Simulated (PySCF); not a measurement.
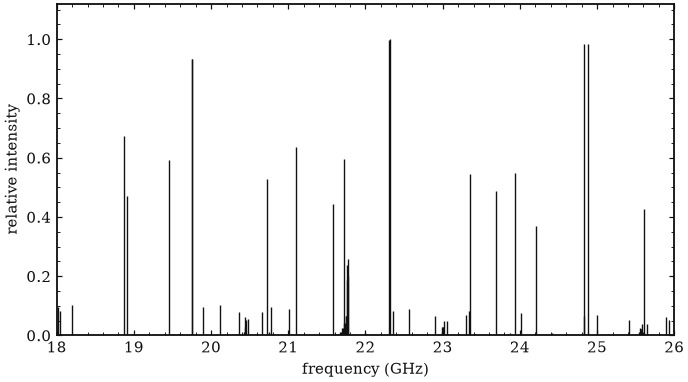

Simulated rotational absorption lines between 18 and 26 GHz at 2 K: rigid rotor with the equilibrium constants and dipole of one optimised conformer (PBE0-D3(BJ)/def2-SVP, PySCF 2.14.0), commonest isotopes; no centrifugal distortion, hyperfine structure, internal rotation or nuclear-spin weights; lines within 1 MHz of each other are summed.

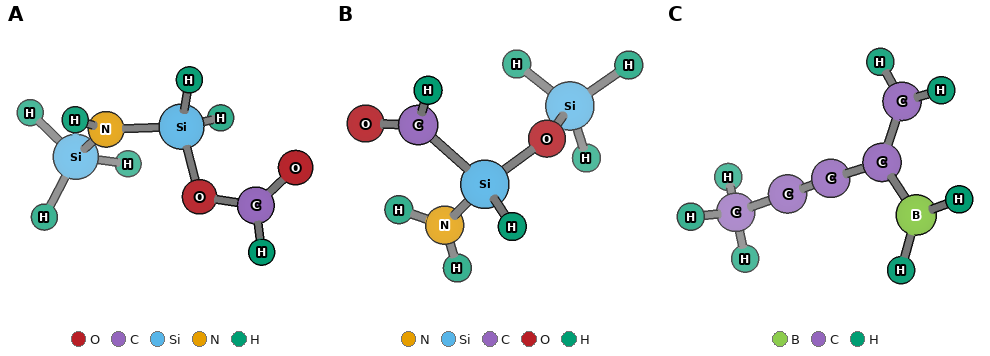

Which molecule gives this spectrum? The candidates are drawn in the second picture.

Answer. Structure B, CH₇NO₂Si₂, SMILES N[Si@H](C=O)O[SiH3]. Rotational constants A, B, C = 3.696, 1.333, 1.219 GHz, |μa|, |μb|, |μc| = 0.49, 1.39, 0.13 D.

Caveats: coarse grid, loose stop and no frequency check, small forces are noise and the end may be a saddle.

Timing: 3 timed runs behind this (PBE0-D3(BJ)/def2-SVP geometry optimisation; inputs of 13 atoms) needed 34 s to 3.2 min of wall time each, on one thread of Arm Neoverse V1. The hosts were shared with other jobs.
